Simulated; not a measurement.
**Molecular dynamics of CH5GaO (part 1 of 5)**

CH5GaO, computed with RKS revPBE-D4/def2-SVP.

It belongs to a series of runs on one base structure; here: dynamics from the start.

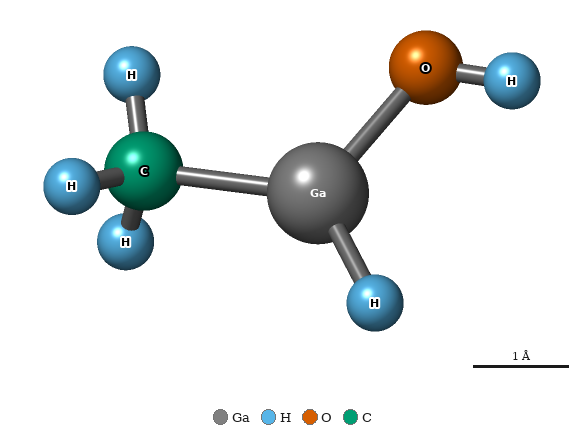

*The structure as given in the input (ball-and-stick view, seen at a tilt). Sticks mark near contacts.*

Bond lengths as drawn: C–Ga 1.97 Å, C–H 1.11 Å, Ga–H 1.59 Å, Ga–O 1.82 Å and H–O 0.97 Å.

Input file:
```yaml
crystal:
  periodic: [false, false, false]
  atoms:
    - { symbol: Ga, position_ang: [-0.066579, -0.131937, -0.038401] }
    - { symbol: H, position_ang: [0.225055, -0.056864, 1.519394] }
    - { symbol: O, position_ang: [1.353091, -0.440896, -1.135483] }
    - { symbol: H, position_ang: [2.187353, -0.545183, -0.642024] }
    - { symbol: C, position_ang: [-1.77549, 0.039713, -1.008666] }
    - { symbol: H, position_ang: [-2.39132, -0.867928, -0.83716] }
    - { symbol: H, position_ang: [-2.359647, 0.912259, -0.651748] }
    - { symbol: H, position_ang: [-1.593662, 0.138936, -2.096512] }
basis:
  gaussian: { orbitals: def2-SVP }
hamiltonian:
  xc: revpbe
  dispersion: d4
md:
  timestep: 0.25
  n_steps: 150
  ensemble: nve_milne
  temperature: 200.0
  initial_velocities: maxwell_boltzmann
  seed: 194538
```

Run as:
```bash
dft run input.yaml --threads 1 --pin off --max-ram 2048MiB --backend cpu --events-out ev --progress --plain --runs-dir out
```

The program's output:
```
Engine: dft, x86_64-unknown-linux-gnu
Functional definition: revPBE
  parameter kappa = 1.245
  parameter beta = 0.06672455060314922
  exchange = pbe_x(kappa = kappa, mu = beta*pi^2/3)
  correlation = pbe_c(beta = beta)
946 factors; their error is unknown
mean field evaluation 1: about -55517.0417 eV, gradient 8.2e1 eV
mean field evaluation 2: about -55430.3867 eV, gradient 1.9e2 eV
mean field evaluation 4: about -55529.9112 eV, gradient 1.3e1 eV
mean field evaluation 8: about -55530.3477 eV, gradient 1.2e-1 eV
mean field evaluation 16: about -55530.3149 eV, gradient 1.5e-4 eV
mean field -55530.31492135 eV, -2040.7014335603 hartree, gradient 2.0e-5 eV, S^2 0.000000; 0 other end points of the search recorded, 0 dependent functions left out
the calculation of the forces begins
reference -55530.31496732 eV, -2040.7014352497 hartree; 25, 25 occupied and 60, 60 virtual orbitals, 946 factors
md step     0: t =     0.00 fs  T =   200.0 K  F+E_penalty+E_count = -55530.65738250 eV  E_kin = 0.155112 eV  conserved = -55530.50227050 eV  (26 SCF iters)
these checks for a lower state are left out or cut short: starts, cluster_reference, orbital_swaps, neighbouring_geometries, increment
946 factors; their error is unknown
mean field -55530.31432158 eV, -2040.7014115190 hartree, gradient 1.4e-5 eV, S^2 0.000000; 0 other end points of the search recorded, 0 dependent functions left out
the calculation of the forces begins
reference -55530.31436756 eV, -2040.7014132087 hartree; 25, 25 occupied and 60, 60 virtual orbitals, 946 factors
md step     1: t =     0.25 fs  T =   199.1 K  F+E_penalty+E_count = -55530.65666629 eV  E_kin = 0.154397 eV  conserved = -55530.50226915 eV  (30 SCF iters)
[... from here on the SCF iterations and repeated set-up lines of each step are left out, up to the last step ...]
md step     2: t =     0.50 fs  T =   196.7 K  F+E_penalty+E_count = -55530.65484347 eV  E_kin = 0.152574 eV  conserved = -55530.50226973 eV  (30 SCF iters)
md step     3: t =     0.75 fs  T =   193.1 K  F+E_penalty+E_count = -55530.65200426 eV  E_kin = 0.149733 eV  conserved = -55530.50227085 eV  (30 SCF iters)
md step     4: t =     1.00 fs  T =   188.3 K  F+E_penalty+E_count = -55530.64829779 eV  E_kin = 0.146028 eV  conserved = -55530.50227000 eV  (30 SCF iters)
md step     5: t =     1.25 fs  T =   182.6 K  F+E_penalty+E_count = -55530.64392154 eV  E_kin = 0.141652 eV  conserved = -55530.50226992 eV  (30 SCF iters)
md step     6: t =     1.50 fs  T =   176.4 K  F+E_penalty+E_count = -55530.63910568 eV  E_kin = 0.136835 eV  conserved = -55530.50227089 eV  (30 SCF iters)
md step     7: t =     1.75 fs  T =   170.0 K  F+E_penalty+E_count = -55530.63409444 eV  E_kin = 0.131824 eV  conserved = -55530.50227029 eV  (30 SCF iters)
md step     8: t =     2.00 fs  T =   163.6 K  F+E_penalty+E_count = -55530.62912627 eV  E_kin = 0.126856 eV  conserved = -55530.50227015 eV  (29 SCF iters)
md step     9: t =     2.25 fs  T =   157.5 K  F+E_penalty+E_count = -55530.62441424 eV  E_kin = 0.122144 eV  conserved = -55530.50227069 eV  (23 SCF iters)
md step    10: t =     2.50 fs  T =   152.0 K  F+E_penalty+E_count = -55530.62012774 eV  E_kin = 0.117857 eV  conserved = -55530.50227043 eV  (22 SCF iters)
md step    11: t =     2.75 fs  T =   147.1 K  F+E_penalty+E_count = -55530.61638048 eV  E_kin = 0.114110 eV  conserved = -55530.50227033 eV  (22 SCF iters)
md step    12: t =     3.00 fs  T =   143.1 K  F+E_penalty+E_count = -55530.61322310 eV  E_kin = 0.110953 eV  conserved = -55530.50227034 eV  (22 SCF iters)
md step    13: t =     3.25 fs  T =   139.7 K  F+E_penalty+E_count = -55530.61064113 eV  E_kin = 0.108371 eV  conserved = -55530.50227046 eV  (22 SCF iters)
md step    14: t =     3.50 fs  T =   137.1 K  F+E_penalty+E_count = -55530.60856182 eV  E_kin = 0.106291 eV  conserved = -55530.50227048 eV  (23 SCF iters)
md step    15: t =     3.75 fs  T =   134.9 K  F+E_penalty+E_count = -55530.60686470 eV  E_kin = 0.104595 eV  conserved = -55530.50226995 eV  (23 SCF iters)
md step    16: t =     4.00 fs  T =   133.0 K  F+E_penalty+E_count = -55530.60539640 eV  E_kin = 0.103126 eV  conserved = -55530.50227044 eV  (23 SCF iters)
md step    17: t =     4.25 fs  T =   131.2 K  F+E_penalty+E_count = -55530.60398899 eV  E_kin = 0.101719 eV  conserved = -55530.50227041 eV  (23 SCF iters)
md step    18: t =     4.50 fs  T =   129.2 K  F+E_penalty+E_count = -55530.60247821 eV  E_kin = 0.100209 eV  conserved = -55530.50226961 eV  (23 SCF iters)
md step    19: t =     4.75 fs  T =   126.9 K  F+E_penalty+E_count = -55530.60071899 eV  E_kin = 0.098449 eV  conserved = -55530.50227039 eV  (23 SCF iters)
md step    20: t =     5.00 fs  T =   124.2 K  F+E_penalty+E_count = -55530.59860088 eV  E_kin = 0.096330 eV  conserved = -55530.50227050 eV  (27 SCF iters)
md step    21: t =     5.25 fs  T =   120.9 K  F+E_penalty+E_count = -55530.59605728 eV  E_kin = 0.093788 eV  conserved = -55530.50226943 eV  (23 SCF iters)
md step    22: t =     5.50 fs  T =   117.1 K  F+E_penalty+E_count = -55530.59307113 eV  E_kin = 0.090801 eV  conserved = -55530.50227031 eV  (23 SCF iters)
md step    23: t =     5.75 fs  T =   112.7 K  F+E_penalty+E_count = -55530.58967634 eV  E_kin = 0.087406 eV  conserved = -55530.50227046 eV  (22 SCF iters)
md step    24: t =     6.00 fs  T =   107.9 K  F+E_penalty+E_count = -55530.58595404 eV  E_kin = 0.083685 eV  conserved = -55530.50226941 eV  (22 SCF iters)
md step    25: t =     6.25 fs  T =   102.8 K  F+E_penalty+E_count = -55530.58202599 eV  E_kin = 0.079756 eV  conserved = -55530.50227031 eV  (23 SCF iters)
md step    26: t =     6.50 fs  T =    97.7 K  F+E_penalty+E_count = -55530.57804423 eV  E_kin = 0.075774 eV  conserved = -55530.50227045 eV  (22 SCF iters)
md step    27: t =     6.75 fs  T =    92.7 K  F+E_penalty+E_count = -55530.57417874 eV  E_kin = 0.071909 eV  conserved = -55530.50226962 eV  (21 SCF iters)
md step    28: t =     7.00 fs  T =    88.1 K  F+E_penalty+E_count = -55530.57060430 eV  E_kin = 0.068334 eV  conserved = -55530.50227033 eV  (22 SCF iters)
md step    29: t =     7.25 fs  T =    84.1 K  F+E_penalty+E_count = -55530.56748613 eV  E_kin = 0.065216 eV  conserved = -55530.50227043 eV  (21 SCF iters)
md step    30: t =     7.50 fs  T =    80.8 K  F+E_penalty+E_count = -55530.56496693 eV  E_kin = 0.062697 eV  conserved = -55530.50226991 eV  (21 SCF iters)
md step    31: t =     7.75 fs  T =    78.5 K  F+E_penalty+E_count = -55530.56315587 eV  E_kin = 0.060886 eV  conserved = -55530.50227028 eV  (22 SCF iters)
md step    32: t =     8.00 fs  T =    77.2 K  F+E_penalty+E_count = -55530.56211872 eV  E_kin = 0.059848 eV  conserved = -55530.50227031 eV  (22 SCF iters)
md step    33: t =     8.25 fs  T =    76.9 K  F+E_penalty+E_count = -55530.56187225 eV  E_kin = 0.059602 eV  conserved = -55530.50227019 eV  (22 SCF iters)
md step    34: t =     8.50 fs  T =    77.5 K  F+E_penalty+E_count = -55530.56238241 eV  E_kin = 0.060112 eV  conserved = -55530.50227022 eV  (23 SCF iters)
md step    35: t =     8.75 fs  T =    79.0 K  F+E_penalty+E_count = -55530.56356459 eV  E_kin = 0.061294 eV  conserved = -55530.50227019 eV  (22 SCF iters)
md step    36: t =     9.00 fs  T =    81.3 K  F+E_penalty+E_count = -55530.56528958 eV  E_kin = 0.063019 eV  conserved = -55530.50227044 eV  (22 SCF iters)
md step    37: t =     9.25 fs  T =    84.0 K  F+E_penalty+E_count = -55530.56739211 eV  E_kin = 0.065122 eV  conserved = -55530.50227003 eV  (22 SCF iters)
md step    38: t =     9.50 fs  T =    86.9 K  F+E_penalty+E_count = -55530.56968143 eV  E_kin = 0.067411 eV  conserved = -55530.50226996 eV  (22 SCF iters)
md step    39: t =     9.75 fs  T =    89.9 K  F+E_penalty+E_count = -55530.57195493 eV  E_kin = 0.069684 eV  conserved = -55530.50227055 eV  (22 SCF iters)
md step    40: t =    10.00 fs  T =    92.5 K  F+E_penalty+E_count = -55530.57401255 eV  E_kin = 0.071743 eV  conserved = -55530.50226985 eV  (22 SCF iters)
md step    41: t =    10.25 fs  T =    94.6 K  F+E_penalty+E_count = -55530.57567063 eV  E_kin = 0.073401 eV  conserved = -55530.50226978 eV  (22 SCF iters)
md step    42: t =    10.50 fs  T =    96.1 K  F+E_penalty+E_count = -55530.57677539 eV  E_kin = 0.074505 eV  conserved = -55530.50227054 eV  (22 SCF iters)
md step    43: t =    10.75 fs  T =    96.6 K  F+E_penalty+E_count = -55530.57721471 eV  E_kin = 0.074945 eV  conserved = -55530.50226982 eV  (22 SCF iters)
md step    44: t =    11.00 fs  T =    96.3 K  F+E_penalty+E_count = -55530.57692586 eV  E_kin = 0.074656 eV  conserved = -55530.50226977 eV  (22 SCF iters)
md step    45: t =    11.25 fs  T =    94.9 K  F+E_penalty+E_count = -55530.57590143 eV  E_kin = 0.073631 eV  conserved = -55530.50227063 eV  (27 SCF iters)
md step    46: t =    11.50 fs  T =    92.7 K  F+E_penalty+E_count = -55530.57418975 eV  E_kin = 0.071920 eV  conserved = -55530.50226988 eV  (22 SCF iters)
md step    47: t =    11.75 fs  T =    89.8 K  F+E_penalty+E_count = -55530.57189177 eV  E_kin = 0.069622 eV  conserved = -55530.50226987 eV  (22 SCF iters)
md step    48: t =    12.00 fs  T =    86.2 K  F+E_penalty+E_count = -55530.56915327 eV  E_kin = 0.066883 eV  conserved = -55530.50227058 eV  (22 SCF iters)
md step    49: t =    12.25 fs  T =    82.4 K  F+E_penalty+E_count = -55530.56615280 eV  E_kin = 0.063883 eV  conserved = -55530.50227005 eV  (22 SCF iters)
md step    50: t =    12.50 fs  T =    78.4 K  F+E_penalty+E_count = -55530.56308721 eV  E_kin = 0.060817 eV  conserved = -55530.50226993 eV  (22 SCF iters)
md step    51: t =    12.75 fs  T =    74.6 K  F+E_penalty+E_count = -55530.56015517 eV  E_kin = 0.057885 eV  conserved = -55530.50227035 eV  (23 SCF iters)
md step    52: t =    13.00 fs  T =    71.3 K  F+E_penalty+E_count = -55530.55753874 eV  E_kin = 0.055269 eV  conserved = -55530.50227013 eV  (22 SCF iters)
md step    53: t =    13.25 fs  T =    68.5 K  F+E_penalty+E_count = -55530.55538874 eV  E_kin = 0.053119 eV  conserved = -55530.50227014 eV  (23 SCF iters)
md step    54: t =    13.50 fs  T =    66.5 K  F+E_penalty+E_count = -55530.55381135 eV  E_kin = 0.051541 eV  conserved = -55530.50227004 eV  (22 SCF iters)
md step    55: t =    13.75 fs  T =    65.2 K  F+E_penalty+E_count = -55530.55285947 eV  E_kin = 0.050589 eV  conserved = -55530.50227019 eV  (22 SCF iters)
md step    56: t =    14.00 fs  T =    64.8 K  F+E_penalty+E_count = -55530.55252965 eV  E_kin = 0.050260 eV  conserved = -55530.50227011 eV  (22 SCF iters)
md step    57: t =    14.25 fs  T =    65.1 K  F+E_penalty+E_count = -55530.55276464 eV  E_kin = 0.050495 eV  conserved = -55530.50226966 eV  (23 SCF iters)
md step    58: t =    14.50 fs  T =    66.0 K  F+E_penalty+E_count = -55530.55345986 eV  E_kin = 0.051190 eV  conserved = -55530.50227015 eV  (22 SCF iters)
md step    59: t =    14.75 fs  T =    67.3 K  F+E_penalty+E_count = -55530.55447596 eV  E_kin = 0.052206 eV  conserved = -55530.50227026 eV  (22 SCF iters)
md step    60: t =    15.00 fs  T =    68.8 K  F+E_penalty+E_count = -55530.55565158 eV  E_kin = 0.053383 eV  conserved = -55530.50226906 eV  (21 SCF iters)
md step    61: t =    15.25 fs  T =    70.3 K  F+E_penalty+E_count = -55530.55682072 eV  E_kin = 0.054551 eV  conserved = -55530.50226983 eV  (21 SCF iters)
md step    62: t =    15.50 fs  T =    71.6 K  F+E_penalty+E_count = -55530.55782511 eV  E_kin = 0.055555 eV  conserved = -55530.50226981 eV  (22 SCF iters)
md step    63: t =    15.75 fs  T =    72.5 K  F+E_penalty+E_count = -55530.55852864 eV  E_kin = 0.056260 eV  conserved = -55530.50226882 eV  (22 SCF iters)
md step    64: t =    16.00 fs  T =    72.9 K  F+E_penalty+E_count = -55530.55882750 eV  E_kin = 0.056558 eV  conserved = -55530.50226977 eV  (22 SCF iters)
md step    65: t =    16.25 fs  T =    72.7 K  F+E_penalty+E_count = -55530.55865767 eV  E_kin = 0.056388 eV  conserved = -55530.50226977 eV  (22 SCF iters)
md step    66: t =    16.50 fs  T =    71.9 K  F+E_penalty+E_count = -55530.55799891 eV  E_kin = 0.055730 eV  conserved = -55530.50226877 eV  (21 SCF iters)
md step    67: t =    16.75 fs  T =    70.4 K  F+E_penalty+E_count = -55530.55687583 eV  E_kin = 0.054606 eV  conserved = -55530.50226973 eV  (22 SCF iters)
md step    68: t =    17.00 fs  T =    68.4 K  F+E_penalty+E_count = -55530.55535566 eV  E_kin = 0.053086 eV  conserved = -55530.50226975 eV  (22 SCF iters)
md step    69: t =    17.25 fs  T =    66.1 K  F+E_penalty+E_count = -55530.55354357 eV  E_kin = 0.051275 eV  conserved = -55530.50226891 eV  (23 SCF iters)
md step    70: t =    17.50 fs  T =    63.6 K  F+E_penalty+E_count = -55530.55157599 eV  E_kin = 0.049306 eV  conserved = -55530.50226971 eV  (27 SCF iters)
md step    71: t =    17.75 fs  T =    61.0 K  F+E_penalty+E_count = -55530.54961113 eV  E_kin = 0.047341 eV  conserved = -55530.50226974 eV  (21 SCF iters)
md step    72: t =    18.00 fs  T =    58.7 K  F+E_penalty+E_count = -55530.54781867 eV  E_kin = 0.045549 eV  conserved = -55530.50226919 eV  (22 SCF iters)
md step    73: t =    18.25 fs  T =    56.9 K  F+E_penalty+E_count = -55530.54636862 eV  E_kin = 0.044099 eV  conserved = -55530.50226968 eV  (22 SCF iters)
md step    74: t =    18.50 fs  T =    55.6 K  F+E_penalty+E_count = -55530.54541856 eV  E_kin = 0.043149 eV  conserved = -55530.50226972 eV  (22 SCF iters)
md step    75: t =    18.75 fs  T =    55.2 K  F+E_penalty+E_count = -55530.54510236 eV  E_kin = 0.042833 eV  conserved = -55530.50226951 eV  (22 SCF iters)
md step    76: t =    19.00 fs  T =    55.8 K  F+E_penalty+E_count = -55530.54551993 eV  E_kin = 0.043250 eV  conserved = -55530.50226961 eV  (23 SCF iters)
md step    77: t =    19.25 fs  T =    57.3 K  F+E_penalty+E_count = -55530.54672793 eV  E_kin = 0.044458 eV  conserved = -55530.50226963 eV  (23 SCF iters)
md step    78: t =    19.50 fs  T =    59.9 K  F+E_penalty+E_count = -55530.54873430 eV  E_kin = 0.046464 eV  conserved = -55530.50226983 eV  (23 SCF iters)
md step    79: t =    19.75 fs  T =    63.5 K  F+E_penalty+E_count = -55530.55149611 eV  E_kin = 0.049227 eV  conserved = -55530.50226952 eV  (22 SCF iters)
md step    80: t =    20.00 fs  T =    67.9 K  F+E_penalty+E_count = -55530.55492036 eV  E_kin = 0.052651 eV  conserved = -55530.50226952 eV  (23 SCF iters)
md step    81: t =    20.25 fs  T =    73.0 K  F+E_penalty+E_count = -55530.55886959 eV  E_kin = 0.056600 eV  conserved = -55530.50227002 eV  (22 SCF iters)
md step    82: t =    20.50 fs  T =    78.5 K  F+E_penalty+E_count = -55530.56317106 eV  E_kin = 0.060902 eV  conserved = -55530.50226933 eV  (22 SCF iters)
md step    83: t =    20.75 fs  T =    84.3 K  F+E_penalty+E_count = -55530.56762818 eV  E_kin = 0.065359 eV  conserved = -55530.50226933 eV  (23 SCF iters)
md step    84: t =    21.00 fs  T =    90.0 K  F+E_penalty+E_count = -55530.57203517 eV  E_kin = 0.069765 eV  conserved = -55530.50227009 eV  (22 SCF iters)
md step    85: t =    21.25 fs  T =    95.3 K  F+E_penalty+E_count = -55530.57619265 eV  E_kin = 0.073923 eV  conserved = -55530.50226917 eV  (22 SCF iters)
md step    86: t =    21.50 fs  T =   100.1 K  F+E_penalty+E_count = -55530.57992279 eV  E_kin = 0.077654 eV  conserved = -55530.50226921 eV  (21 SCF iters)
md step    87: t =    21.75 fs  T =   104.2 K  F+E_penalty+E_count = -55530.58308381 eV  E_kin = 0.080814 eV  conserved = -55530.50227013 eV  (21 SCF iters)
md step    88: t =    22.00 fs  T =   107.4 K  F+E_penalty+E_count = -55530.58558174 eV  E_kin = 0.083313 eV  conserved = -55530.50226914 eV  (21 SCF iters)
md step    89: t =    22.25 fs  T =   109.7 K  F+E_penalty+E_count = -55530.58737860 eV  E_kin = 0.085109 eV  conserved = -55530.50226920 eV  (22 SCF iters)
md step    90: t =    22.50 fs  T =   111.2 K  F+E_penalty+E_count = -55530.58849617 eV  E_kin = 0.086226 eV  conserved = -55530.50227012 eV  (21 SCF iters)
md step    91: t =    22.75 fs  T =   111.8 K  F+E_penalty+E_count = -55530.58901438 eV  E_kin = 0.086745 eV  conserved = -55530.50226924 eV  (21 SCF iters)
md step    92: t =    23.00 fs  T =   111.9 K  F+E_penalty+E_count = -55530.58906483 eV  E_kin = 0.086795 eV  conserved = -55530.50226943 eV  (21 SCF iters)
md step    93: t =    23.25 fs  T =   111.6 K  F+E_penalty+E_count = -55530.58881850 eV  E_kin = 0.086548 eV  conserved = -55530.50227018 eV  (21 SCF iters)
md step    94: t =    23.50 fs  T =   111.1 K  F+E_penalty+E_count = -55530.58846990 eV  E_kin = 0.086200 eV  conserved = -55530.50226954 eV  (23 SCF iters)
md step    95: t =    23.75 fs  T =   110.8 K  F+E_penalty+E_count = -55530.58821820 eV  E_kin = 0.085949 eV  conserved = -55530.50226961 eV  (27 SCF iters)
md step    96: t =    24.00 fs  T =   110.9 K  F+E_penalty+E_count = -55530.58824711 eV  E_kin = 0.085977 eV  conserved = -55530.50227007 eV  (22 SCF iters)
md step    97: t =    24.25 fs  T =   111.4 K  F+E_penalty+E_count = -55530.58870562 eV  E_kin = 0.086436 eV  conserved = -55530.50226977 eV  (22 SCF iters)
md step    98: t =    24.50 fs  T =   112.7 K  F+E_penalty+E_count = -55530.58969295 eV  E_kin = 0.087423 eV  conserved = -55530.50226979 eV  (21 SCF iters)
md step    99: t =    24.75 fs  T =   114.7 K  F+E_penalty+E_count = -55530.59124744 eV  E_kin = 0.088978 eV  conserved = -55530.50226984 eV  (22 SCF iters)
md step   100: t =    25.00 fs  T =   117.4 K  F+E_penalty+E_count = -55530.59334168 eV  E_kin = 0.091072 eV  conserved = -55530.50226991 eV  (22 SCF iters)
md step   101: t =    25.25 fs  T =   120.7 K  F+E_penalty+E_count = -55530.59588560 eV  E_kin = 0.093616 eV  conserved = -55530.50226996 eV  (22 SCF iters)
md step   102: t =    25.50 fs  T =   124.4 K  F+E_penalty+E_count = -55530.59873408 eV  E_kin = 0.096464 eV  conserved = -55530.50226958 eV  (22 SCF iters)
md step   103: t =    25.75 fs  T =   128.2 K  F+E_penalty+E_count = -55530.60170129 eV  E_kin = 0.099431 eV  conserved = -55530.50227001 eV  (23 SCF iters)
```

The revPBE-D4/def2-SVP dynamics run behind this (8 atoms in its input) took 2.8 min on one thread of Intel Xeon 6975P-C (Granite Rapids), with a peak memory of 0.13 GiB. The host was shared with other jobs. The program was a development build.
